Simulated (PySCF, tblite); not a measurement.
# C2H4O2: Lewis adducts, NMR shifts

What do calculations give for the Lewis adducts, NMR shifts of C2H4O2 (`COC=O`)?

Computed with tblite 0.8.0 and PySCF 2.14.0 and routines of our own; the level stands in each step. Atoms count from 0.

## Step 1: The system as given

8 atoms, charge 0, multiplicity 1; geometry from: start built from the parent or by distance geometry.

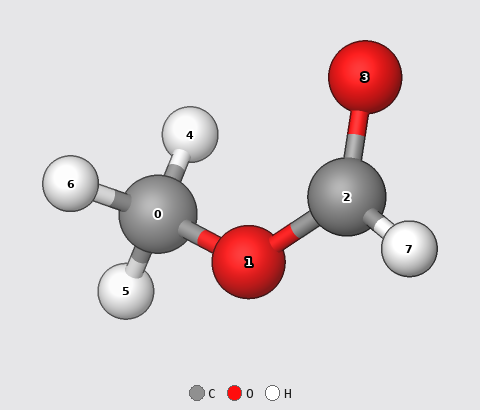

The starting geometry (carbon grey, oxygen red, hydrogen white).

## Step 2: Optimising the geometry with GFN2-xTB

What the job is given:

```
{"job": {"kind": "relax", "xc": "GFN2-xTB", "basis": "xTB"}, "charge": 0, "multiplicity": 1}
C     -1.038600    -0.147500     0.153600
O      0.265000    -0.557200     0.301900
C      1.411000     0.080000    -0.146300
O      1.348400     1.179000    -0.821500
H     -1.238800     0.417000    -0.764500
H     -1.715300    -1.048800     0.134800
H     -1.384800     0.466100     1.020700
H      2.371100    -0.369800     0.072200
```

Run with:

```sh
$ OMP_NUM_THREADS=1 python redox_run.py task.json out
```

The driver reads the jobs from task.json and runs them one after another.

The program printed:

```text
step      E/eV     max force
  0    -392.36987    6.418
  1    -392.66413    6.741
  2    -392.86666    1.742
  3    -392.90553    0.808
  4    -392.94363    0.967
  5    -392.96833    1.052
  6    -392.99028    0.458
  7    -392.99615    0.223
  8    -393.00117    0.360
  9    -393.00431    0.351
 10    -393.00760    0.199
 11    -393.01114    0.193
 12    -393.01591    0.286
 13    -393.02045    0.327
 14    -393.02291    0.199
 15    -393.02365    0.059
 16    -393.02384    0.053
 17    -393.02396    0.051
 18    -393.02403    0.025
 19    -393.02406    0.015
 20    -393.02407    0.014
 21    -393.02408    0.014
 22    -393.02408    0.007
```

Relaxation path:

| step | energy from step 0 (eV) | largest force (eV/Å) |
| --- | --- | --- |
| 0 | 0.0000 | 6.4176 |
| 1 | -0.2943 | 6.7412 |
| 2 | -0.4968 | 1.7419 |
| 3 | -0.5357 | 0.8080 |
| 4 | -0.5738 | 0.9666 |
| 5 | -0.5985 | 1.0525 |
| 6 | -0.6204 | 0.4577 |
| 7 | -0.6263 | 0.2233 |
| 8 | -0.6313 | 0.3602 |
| 9 | -0.6344 | 0.3512 |
| 10 | -0.6377 | 0.1990 |
| 11 | -0.6413 | 0.1931 |
| 12 | -0.6460 | 0.2857 |
| 13 | -0.6506 | 0.3271 |
| 14 | -0.6530 | 0.1987 |
| 15 | -0.6538 | 0.0590 |
| 16 | -0.6540 | 0.0535 |
| 17 | -0.6541 | 0.0512 |
| 18 | -0.6542 | 0.0250 |
| 19 | -0.6542 | 0.0145 |
| 20 | -0.6542 | 0.0144 |
| 21 | -0.6542 | 0.0140 |
| 22 | -0.6542 | 0.0073 |

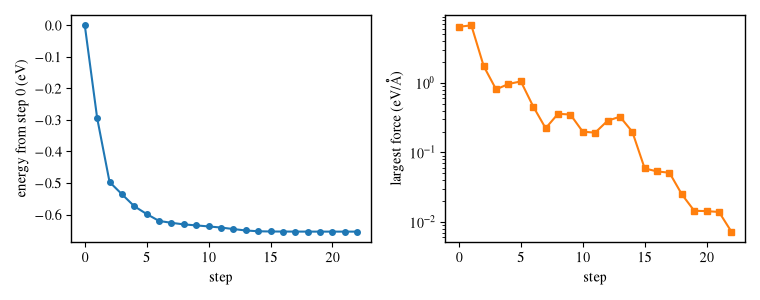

Energy and force, step by step.

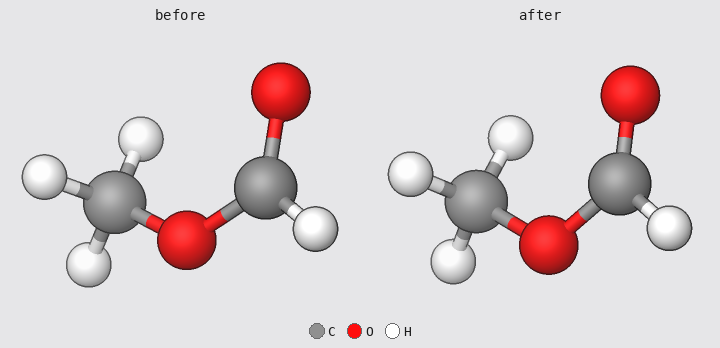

Before and after, at one scale.

Distances of close pairs at the start and the end, largest changes first:

| bond | before (Å) | after (Å) | change (Å) |
| --- | --- | --- | --- |
| C2–O3 | 1.291 | 1.195 | -0.097 |
| O1–C2 | 1.386 | 1.321 | -0.065 |
| C0–O1 | 1.374 | 1.426 | +0.052 |
| C0–H5 | 1.127 | 1.088 | -0.040 |
| C0–H6 | 1.117 | 1.091 | -0.026 |
| C2–H7 | 1.083 | 1.103 | +0.020 |
| C0–H4 | 1.096 | 1.091 | -0.005 |

The final coordinates are the input of the step that follows.

## Step 3: Infrared spectrum with GFN2-xTB

What the job is given:

```
{"job": {"kind": "ir", "xc": "GFN2-xTB", "basis": "xTB"}, "charge": 0, "multiplicity": 1}
C     -1.011728    -0.143472     0.152363
O      0.320340    -0.614610     0.345627
C      1.296336     0.115679    -0.163210
O      1.185470     1.132690    -0.780200
H     -1.075039     0.431093    -0.773387
H     -1.654643    -1.019658     0.109178
H     -1.299519     0.491437     0.992093
H      2.256900    -0.374333     0.068406
```

The program printed:

```text
mode    cm-1     km/mol
  1       4.2      0.38
  2     295.3     15.55
  3     361.3     31.24
  4     739.5     16.05
  5     939.3     11.17
  6     955.5     29.25
  7    1116.0     40.98
  8    1126.8     47.89
  9    1187.5    136.84
 10    1350.5     27.36
 11    1380.9      7.89
 12    1442.0     10.06
 13    1458.1     10.03
 14    1791.7    504.35
 15    2835.0     93.00
 16    2986.8     12.66
 17    2993.7     10.03
 18    3036.1      7.25
ZPE 155.516  H(298)-E 170.662  G(298)-E 81.992 kJ/mol  S 297.40 J/(mol K)
```

The strongest bands and the atoms that carry them (share of the mass-weighted mode):

| cm⁻¹ | km/mol | atoms |
| --- | --- | --- |
| 361 | 31.2 | O1 28 %, H7 27 %, C2 25 % |
| 956 | 29.2 | C0 39 %, O1 24 %, C2 16 % |
| 1116 | 41.0 | H6 35 %, H4 24 %, C0 18 % |
| 1127 | 47.9 | H5 33 %, C0 20 %, O1 14 %, H6 14 % |
| 1188 | 136.8 | O1 47 %, C2 20 %, H4 11 % |
| 1350 | 27.4 | H7 86 % |
| 1792 | 504.4 | C2 60 %, O3 38 % |
| 2835 | 93.0 | H7 93 % |

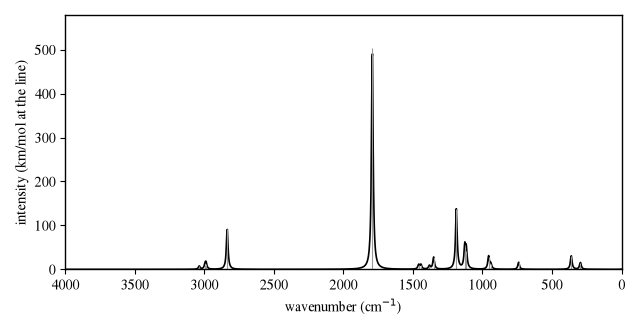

The infrared spectrum from these modes, unscaled. Lines are broadened to a width of 14 cm⁻¹ (Lorentzian).

## Step 4: Optimising the geometry at PBE0-D3(BJ)/ma-def2-SVP

The job, as its differences from that of step 3:

```diff
@@ -1,2 +1,2 @@
-{"job": {"kind": "ir", "xc": "GFN2-xTB", "basis": "xTB"}, "charge": 0, "multiplicity": 1}
+{"job": {"xc": "PBE0", "basis": "ma-def2-SVP", "d3": "d3bj", "grid": 1, "kind": "geom"}, "charge": 0, "multiplicity": 1}
 C     -1.011728    -0.143472     0.152363
```

The program printed:

```text
step   0  E = -228.65163843  max force = 0.008899
step   1  E = -228.65222515  max force = 0.002998
step   2  E = -228.65251538  max force = 0.002398
step   3  E = -228.65248432  max force = 0.002836
step   4  E = -228.65270670  max force = 0.000594
step   5  E = -228.65271288  max force = 0.000100
optimisation converged
```

It took 7.8 s on 1 thread of Intel Xeon 6975P-C, shared host.

Along the way:

| step | energy from step 0 (eV) | largest force component (eV/Å) |
| --- | --- | --- |
| 0 | 0.0000 | 0.4576 |
| 1 | -0.0160 | 0.1542 |
| 2 | -0.0239 | 0.1233 |
| 3 | -0.0230 | 0.1458 |
| 4 | -0.0291 | 0.0305 |
| 5 | -0.0292 | 0.0051 |

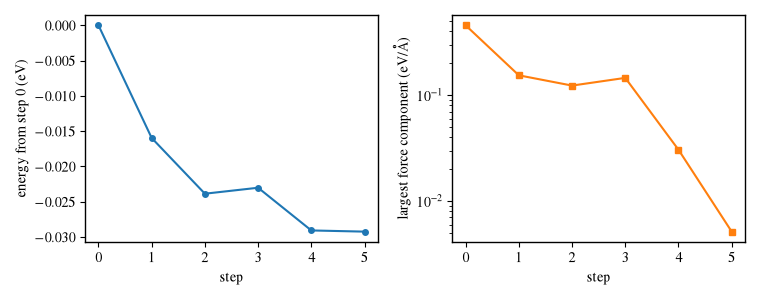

Energy and largest force along the relaxation.

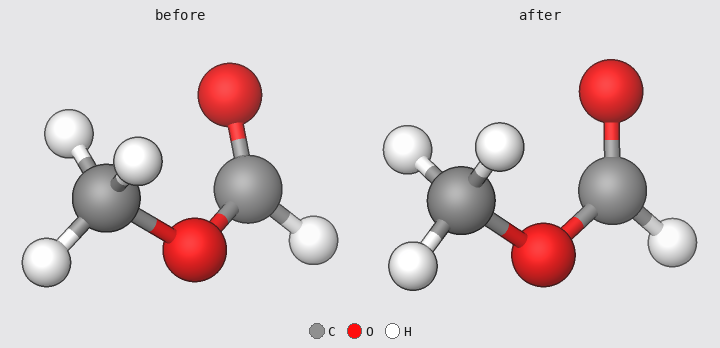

Before and after, at one scale.

Close pairs (by a distance rule), those that changed most:

| bond | before (Å) | after (Å) | change (Å) |
| --- | --- | --- | --- |
| C0–H6 | 1.091 | 1.100 | +0.008 |
| C0–H4 | 1.091 | 1.100 | +0.008 |
| C0–H5 | 1.088 | 1.096 | +0.008 |
| O1–C2 | 1.321 | 1.329 | +0.008 |
| C2–H7 | 1.103 | 1.109 | +0.006 |
| C2–O3 | 1.195 | 1.199 | +0.005 |
| C0–O1 | 1.426 | 1.422 | -0.004 |

The end geometry stands in the next job.

| at the end point | value |
| --- | --- |
| point group (found at 0.08 Å tolerance) | Cs |
| rotational constants (GHz, main isotopes) | 20.512, 6.871, 5.322 |
| dipole moment (D) | 1.98 |

## Step 5: Harmonic vibrations (C2H4O2): PBE0-D3(BJ)/ma-def2-SVP

What the job is given:

```
{"job": {"xc": "PBE0", "basis": "ma-def2-SVP", "d3": "d3bj", "grid": 2, "kind": "hessian"}, "charge": 0, "multiplicity": 1}
C     -1.009764    -0.175169     0.065821
O      0.306831    -0.701873     0.168915
C      1.304648     0.140592    -0.075408
O      1.184663     1.295666    -0.374953
H     -1.200484     0.195778    -0.951870
H     -1.688772    -1.001917     0.302764
H     -1.153114     0.652029     0.776352
H      2.272992    -0.387749     0.039545
```

The program printed:

```text
coarse grid: 6824 points
cycle   1  E = -228.4913493941  dE =  5.659e-01  |g| = 7.753e-01  |ddm| = 2.893e+00
cycle   2  E = -228.1776659463  dE =  3.137e-01  |g| = 1.491e+00  |ddm| = 2.307e+00
cycle   3  E = -228.5996137897  dE = -4.219e-01  |g| = 2.243e-01  |ddm| = 1.743e+00
cycle   4  E = -228.6083370900  dE = -8.723e-03  |g| = 7.604e-02  |ddm| = 2.370e-01
cycle   5  E = -228.6093876044  dE = -1.051e-03  |g| = 7.201e-03  |ddm| = 5.475e-02
cycle   6  E = -228.6093981623  dE = -1.056e-05  |g| = 1.903e-03  |ddm| = 1.013e-02
cycle   7  E = -228.6093989012  dE = -7.389e-07  |g| = 5.642e-04  |ddm| = 2.221e-03
final grid: 66320 points
cycle   8  E = -228.6527275699  dE = -5.268e-06  |g| = 1.059e-02  |ddm| = 2.110e-02
cycle   9  E = -228.6526998914  dE =  2.768e-05  |g| = 1.622e-02  |ddm| = 2.071e-02
cycle  10  E = -228.6527483814  dE = -4.849e-05  |g| = 1.946e-03  |ddm| = 1.362e-02
cycle  11  E = -228.6527491057  dE = -7.244e-07  |g| = 3.313e-04  |ddm| = 1.754e-03
cycle  12  E = -228.6527491273  dE = -2.160e-08  |g| = 7.453e-05  |ddm| = 3.220e-04
cycle  13  E = -228.6527491285  dE = -1.180e-09  |g| = 1.517e-05  |ddm| = 8.776e-05
cycle  14  E = -228.6527491286  dE = -5.087e-11  |g| = 4.097e-06  |ddm| = 1.878e-05
converged SCF energy = -228.6527491286

mode    cm-1
  1     129.2
  2     296.6
  3     356.3
  4     791.6
  5     982.6
  6    1044.6
  7    1171.6
  8    1189.0
  9    1282.0
 10    1392.6
 11    1455.0
 12    1460.4
 13    1472.3
 14    1859.7
 15    3071.3
 16    3081.1
 17    3171.4
 18    3210.5
ZPE 163.994  H(298)-E 178.333  G(298)-E 93.733 kJ/mol  S 283.75 J/(mol K)
```

Wall time 46 s (1 thread of Intel Xeon 6975P-C, shared host); peak memory 1.4 GiB.

Zero-point energy 163.99 kJ/mol (xTB gave 155.52).

## Step 6: Single point (C2H4O2): wB97X-D3(BJ)/ma-def2-TZVP

Geometry: PBE0-D3(BJ)/ma-def2-SVP.

The job, as its differences from that of step 5:

```diff
@@ -1,2 +1,2 @@
-{"job": {"xc": "PBE0", "basis": "ma-def2-SVP", "d3": "d3bj", "grid": 2, "kind": "hessian"}, "charge": 0, "multiplicity": 1}
+{"job": {"kind": "sp", "xc": "wB97X", "basis": "ma-def2-TZVP", "d3": "d3bj", "grid": 2}, "charge": 0, "multiplicity": 1}
 C     -1.009764    -0.175169     0.065821
```

The program printed:

```text
coarse grid: 6824 points
cycle   1  E = -229.0704869928  dE =  6.650e-01  |g| = 8.894e-01  |ddm| = 1.945e+00
cycle   2  E = -228.9993389948  dE =  7.115e-02  |g| = 1.159e+00  |ddm| = 1.110e+00
cycle   3  E = -229.2203149248  dE = -2.210e-01  |g| = 1.153e-01  |ddm| = 6.178e-01
cycle   4  E = -229.2220935514  dE = -1.779e-03  |g| = 5.860e-02  |ddm| = 7.580e-02
cycle   5  E = -229.2226773987  dE = -5.838e-04  |g| = 7.925e-03  |ddm| = 3.485e-02
cycle   6  E = -229.2226970046  dE = -1.961e-05  |g| = 2.667e-03  |ddm| = 1.099e-02
cycle   7  E = -229.2226998365  dE = -2.832e-06  |g| = 8.628e-04  |ddm| = 4.305e-03
final grid: 66320 points
cycle   8  E = -229.2216844688  dE = -3.005e-05  |g| = 5.760e-03  |ddm| = 2.538e-02
cycle   9  E = -229.2216838513  dE =  6.175e-07  |g| = 6.079e-03  |ddm| = 4.926e-03
cycle  10  E = -229.2216894537  dE = -5.602e-06  |g| = 3.664e-04  |ddm| = 2.636e-03
cycle  11  E = -229.2216894706  dE = -1.694e-08  |g| = 2.730e-04  |ddm| = 3.176e-04
cycle  12  E = -229.2216894832  dE = -1.254e-08  |g| = 5.779e-05  |ddm| = 1.785e-04
cycle  13  E = -229.2216894840  dE = -8.095e-10  |g| = 2.050e-05  |ddm| = 5.140e-05
converged SCF energy = -229.2216894840
```

It took 3 s on 1 thread of Intel Xeon 6975P-C, shared host; peak memory 0.68 GiB.

## Step 7: Geometry optimisation with GFN2-xTB

This step treats C2H5O2−, `COC[O-]`.

What the job is given:

```
{"job": {"kind": "relax", "xc": "GFN2-xTB", "basis": "xTB"}, "charge": -1, "multiplicity": 1}
C     -0.993500    -0.181300     0.060500
O      0.296100    -0.693200     0.145900
C      1.322100     0.133000    -0.072200
O      1.182200     1.310300    -0.395600
H     -1.203700     0.191900    -0.940500
H     -1.699800    -1.003600     0.294000
H     -1.152700     0.657900     0.765300
H      2.284400    -0.378700     0.044600
H      1.460700    -0.096800    -1.144700
```

The program printed:

```text
step      E/eV     max force
  0    -408.48382   10.227
  1    -410.41632    4.931
  2    -411.13032    2.509
  3    -411.43902    1.164
  4    -411.51696    0.948
  5    -411.57287    0.387
  6    -411.57892    0.260
  7    -411.58234    0.153
  8    -411.58371    0.096
  9    -411.58442    0.080
 10    -411.58510    0.088
 11    -411.58577    0.069
 12    -411.58626    0.066
 13    -411.58662    0.064
 14    -411.58704    0.084
 15    -411.58764    0.080
 16    -411.58843    0.106
 17    -411.58944    0.116
 18    -411.59070    0.130
 19    -411.59221    0.173
 20    -411.59377    0.144
 21    -411.59506    0.131
 22    -411.59610    0.103
 23    -411.59715    0.107
 24    -411.59843    0.124
 25    -411.60014    0.145
 26    -411.60270    0.195
 27    -411.60657    0.255
 28    -411.61189    0.292
 29    -411.61828    0.270
 30    -411.62387    0.174
 31    -411.61023    0.636
 32    -411.62815    0.147
 33    -411.62940    0.108
 34    -411.63158    0.089
 35    -411.63196    0.070
 36    -411.63247    0.060
 37    -411.63281    0.064
 38    -411.63354    0.066
 39    -411.63412    0.058
 40    -411.63457    0.071
 41    -411.63495    0.069
 42    -411.63549    0.064
 43    -411.63636    0.110
 44    -411.63784    0.152
 45    -411.63983    0.138
 46    -411.64191    0.107
 47    -411.64352    0.122
 48    -411.64520    0.100
 49    -411.64651    0.096
 50    -411.64800    0.098
 51    -411.64926    0.100
 52    -411.65066    0.109
 53    -411.65152    0.128
 54    -411.65220    0.063
 55    -411.65265    0.050
 56    -411.65313    0.051
 57    -411.65332    0.042
 58    -411.65348    0.029
 59    -411.65357    0.023
 60    -411.65364    0.028
 61    -411.65369    0.022
 62    -411.65371    0.015
 63    -411.65373    0.011
 64    -411.65374    0.010
```

The steps of the relaxation: (not every step is listed)

| step | energy from step 0 (eV) | largest force (eV/Å) |
| --- | --- | --- |
| 0 | 0.0000 | 10.2270 |
| 1 | -1.9325 | 4.9307 |
| 2 | -2.6465 | 2.5086 |
| 3 | -2.9552 | 1.1644 |
| 4 | -3.0331 | 0.9477 |
| 5 | -3.0891 | 0.3869 |
| 6 | -3.0951 | 0.2599 |
| 7 | -3.0985 | 0.1535 |
| 8 | -3.0999 | 0.0964 |
| 13 | -3.1028 | 0.0642 |
| 18 | -3.1069 | 0.1296 |
| 23 | -3.1133 | 0.1070 |
| 28 | -3.1281 | 0.2921 |
| 33 | -3.1456 | 0.1077 |
| 38 | -3.1497 | 0.0657 |
| 43 | -3.1525 | 0.1097 |
| 48 | -3.1614 | 0.1002 |
| 53 | -3.1677 | 0.1281 |
| 58 | -3.1697 | 0.0286 |
| 59 | -3.1698 | 0.0230 |
| 60 | -3.1698 | 0.0279 |
| 61 | -3.1699 | 0.0224 |
| 62 | -3.1699 | 0.0146 |
| 63 | -3.1699 | 0.0115 |
| 64 | -3.1699 | 0.0097 |

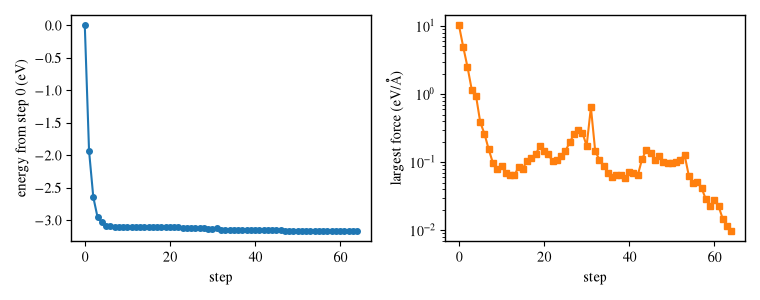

Energy and force, step by step.

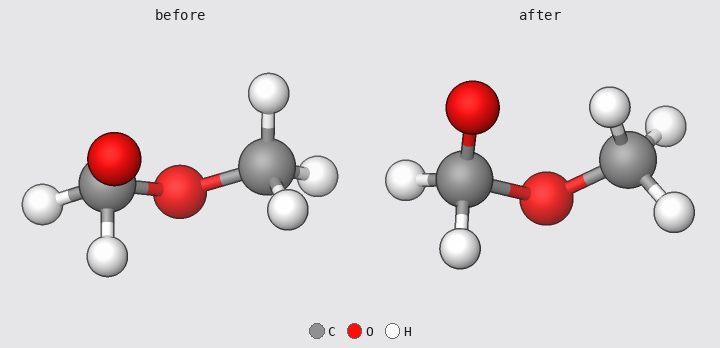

Before and after, at one scale.

Close pairs (by a distance rule), those that changed most:

| bond | before (Å) | after (Å) | change (Å) |
| --- | --- | --- | --- |
| O1–C2 | 1.335 | 1.556 | +0.221 |
| C2–H8 | 1.106 | 1.146 | +0.040 |
| C2–H7 | 1.096 | 1.133 | +0.037 |
| C2–O3 | 1.229 | 1.265 | +0.036 |
| C0–H4 | 1.089 | 1.107 | +0.018 |
| C0–O1 | 1.390 | 1.381 | -0.009 |
| C0–H5 | 1.109 | 1.100 | -0.009 |
| C0–H6 | 1.107 | 1.104 | -0.003 |

The final coordinates are the input of the step that follows.

## Step 8: Harmonic vibrations with GFN2-xTB

What the job is given:

```
{"job": {"kind": "ir", "xc": "GFN2-xTB", "basis": "xTB"}, "charge": -1, "multiplicity": 1}
C     -1.003165    -0.249682    -0.014239
O      0.233030    -0.858139    -0.107228
C      1.372782     0.191601    -0.250517
O      1.124161     1.336189     0.226080
H     -1.559627    -0.294201    -0.969986
H     -1.608871    -0.736317     0.764319
H     -0.838380     0.807845     0.256904
H      2.207209    -0.405736     0.230514
H      1.568671     0.147811    -1.378495
```

The program printed:

```text
mode    cm-1     km/mol
  1      57.8     18.73
  2     223.6      4.85
  3     331.1      9.18
  4     534.1    196.56
  5     649.8    137.03
  6    1047.1     65.64
  7    1080.0    100.85
  8    1144.3     50.65
  9    1157.3     14.59
 10    1241.9     11.09
 11    1340.7    127.27
 12    1355.2     98.81
 13    1409.7    222.13
 14    1478.7      3.39
 15    1503.5     26.91
 16    1530.4    215.77
 17    2226.5    563.82
 18    2462.9    438.84
 19    2753.3    205.79
 20    2806.1     35.13
 21    2853.8    167.63
ZPE 174.582  H(298)-E 190.309  G(298)-E 102.724 kJ/mol  S 293.76 J/(mol K)
```

The strongest bands and the atoms that carry them (share of the mass-weighted mode):

| cm⁻¹ | km/mol | atoms |
| --- | --- | --- |
| 534 | 196.6 | O1 61 %, C2 17 % |
| 650 | 137.0 | C2 59 %, O3 20 % |
| 1410 | 222.1 | O3 23 %, C2 22 %, H6 20 %, H5 11 % |
| 1530 | 215.8 | H8 43 %, H7 40 %, C2 15 % |
| 2226 | 563.8 | H8 73 %, H7 20 % |
| 2463 | 438.8 | H7 75 %, H8 22 % |
| 2753 | 205.8 | H4 86 % |
| 2854 | 167.6 | H5 87 % |

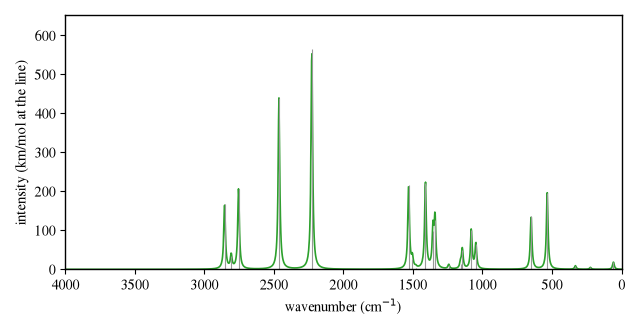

The infrared spectrum from these modes, unscaled. Lines are broadened to a width of 14 cm⁻¹ (Lorentzian).

## Step 9: Relaxing the molecule at PBE0-D3(BJ)/ma-def2-SVP

This step treats C2H5O2−, `COC[O-]`.

The job, as its differences from that of step 8:

```diff
@@ -1,2 +1,2 @@
-{"job": {"kind": "ir", "xc": "GFN2-xTB", "basis": "xTB"}, "charge": -1, "multiplicity": 1}
+{"job": {"xc": "PBE0", "basis": "ma-def2-SVP", "d3": "d3bj", "grid": 1, "kind": "geom"}, "charge": -1, "multiplicity": 1}
 C     -1.003165    -0.249682    -0.014239
```

The program printed:

```text
step   0  E = -229.23898486  max force = 0.019063
step   1  E = -229.24087219  max force = 0.003443
step   2  E = -229.24101643  max force = 0.001875
step   3  E = -229.24133282  max force = 0.003807
step   4  E = -229.24160030  max force = 0.004529
step   5  E = -229.24167648  max force = 0.002421
step   6  E = -229.24170428  max force = 0.000490
step   7  E = -229.24170659  max force = 0.000538
step   8  E = -229.24170902  max force = 0.000376
optimisation converged
```

It took 13 s on 1 thread of Intel Xeon 6975P-C, shared host.

Along the way:

| step | energy from step 0 (eV) | largest force component (eV/Å) |
| --- | --- | --- |
| 0 | 0.0000 | 0.9803 |
| 1 | -0.0514 | 0.1770 |
| 2 | -0.0553 | 0.0964 |
| 3 | -0.0639 | 0.1958 |
| 4 | -0.0712 | 0.2329 |
| 5 | -0.0732 | 0.1245 |
| 6 | -0.0740 | 0.0252 |
| 7 | -0.0741 | 0.0277 |
| 8 | -0.0741 | 0.0193 |

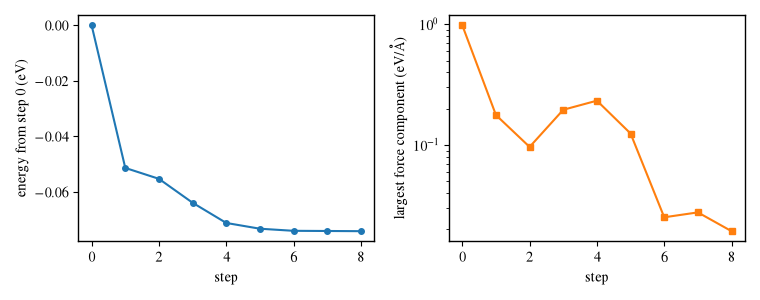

Energy and largest force along the relaxation.

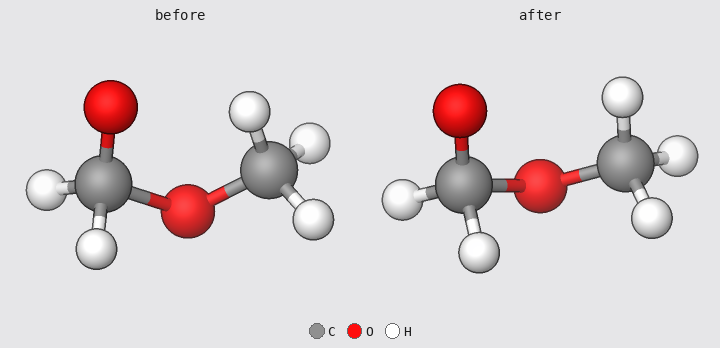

Before and after, at one scale.

Close pairs (by a distance rule), those that changed most:

| bond | before (Å) | after (Å) | change (Å) |
| --- | --- | --- | --- |
| O1–C2 | 1.556 | 1.520 | -0.036 |
| C2–O3 | 1.265 | 1.286 | +0.021 |
| C0–H4 | 1.107 | 1.119 | +0.012 |
| C0–H5 | 1.100 | 1.107 | +0.007 |
| C0–H6 | 1.104 | 1.108 | +0.004 |
| C2–H7 | 1.133 | 1.132 | -0.001 |
| C0–O1 | 1.381 | 1.380 | -0.001 |
| C2–H8 | 1.146 | 1.145 | -0.001 |

The final coordinates are the input of the step that follows.

| at the end point | value |
| --- | --- |
| point group (found at 0.08 Å tolerance) | C1 |
| rotational constants (GHz, main isotopes) | 17.873, 6.003, 4.964 |

(Continued in part 2 of 3.)
